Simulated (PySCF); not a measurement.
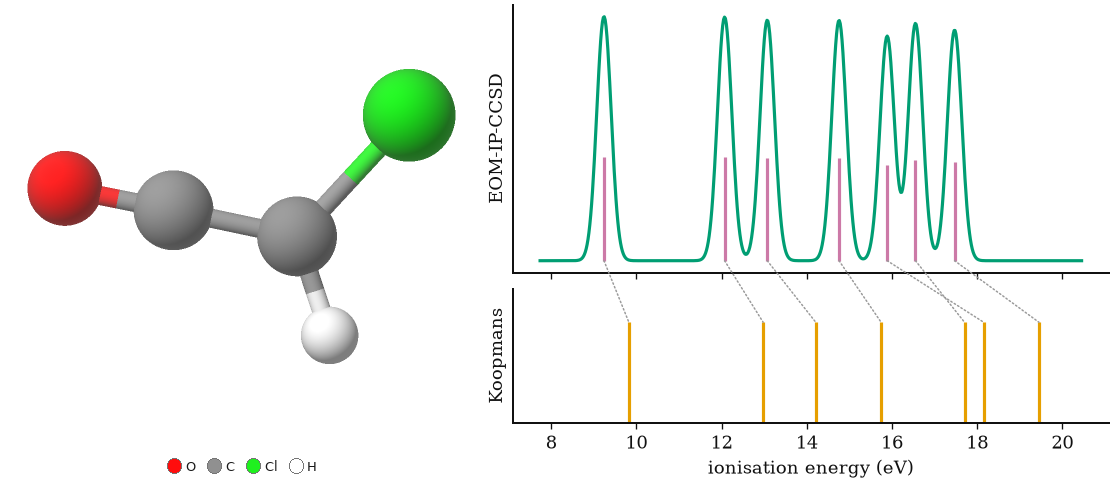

Valence photoelectron lines of C₂HClO (chloroketene), SMILES O=C=CCl: vertical EOM-IP-CCSD/aug-cc-pVDZ (frozen core, PySCF, at a PBE0-D3(BJ)/def2-SVP geometry (no frequency check); 7 lines, one for each of the 7 highest orbitals, so a line of a deeper orbital can be missing among them) above, Hartree-Fock orbital energies with the sign turned below, non-relativistic; dotted lines join each line to its leading orbital. Stick heights are one-hole weights (summed over degenerate lines), not cross-sections; Gaussian width 0.40 eV.

Question: Do correlation and relaxation change the order of the lines?

Answer: Yes: in order of rising energy the holes are HOMO, HOMO−1, HOMO−2, HOMO−3, HOMO−5, HOMO−4, HOMO−6.

Question: What is the first vertical ionisation energy, and how far is Koopmans' value off?

Answer: 9.24 eV from the HOMO; Koopmans gives 9.82 eV, 0.58 eV too high.

Note: small basis, so the lines can lie some tenths of an eV too low.

Time and hardware: the PySCF run behind this (5 atoms in its input) took 5.6 min on one thread (processor not recorded).
